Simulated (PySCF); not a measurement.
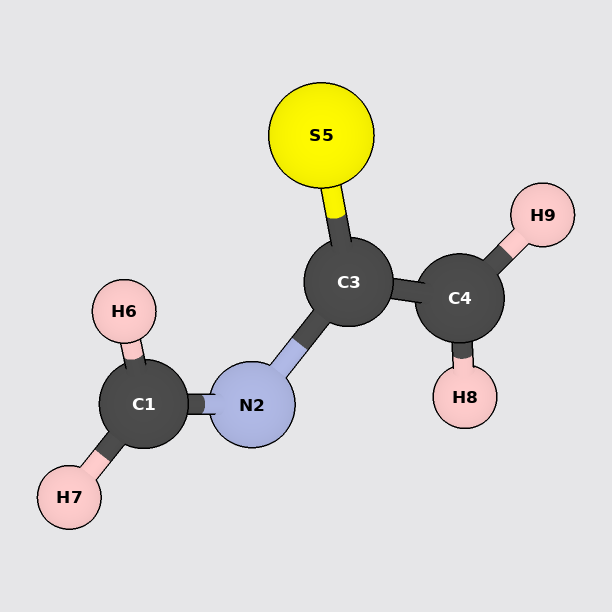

Every bond is drawn as one stick. State: charge −1, singlet. The computed structure is the end point of a PBE0-D3(BJ)/def2-SVP optimisation. No frequency run is at hand to confirm it as a minimum. Method: PBE0/pcSseg-1 (PySCF 2.14.0).

Question. Which bond has the highest Mayer bond order?

Answer. C1–N2, 1.90, at a length of 1.268 Å.

List the Mayer bond orders of C1–N2, C1–H6, C1–H7, N2–C3, C3–C4, C3–S5, C4–H8, C4–H9.

```csv
bond,Mayer order,length (Å)
C1–N2,1.90,1.268
C1–H6,0.90,1.110
C1–H7,0.95,1.104
N2–C3,1.04,1.442
C3–C4,1.71,1.365
C3–S5,1.26,1.729
C4–H8,0.94,1.094
C4–H9,0.96,1.092
```

Run time: the PBE0/pcSseg-1 NMR shielding run behind this (9 atoms in its input) needed 14 s of wall time on one thread (processor not recorded).
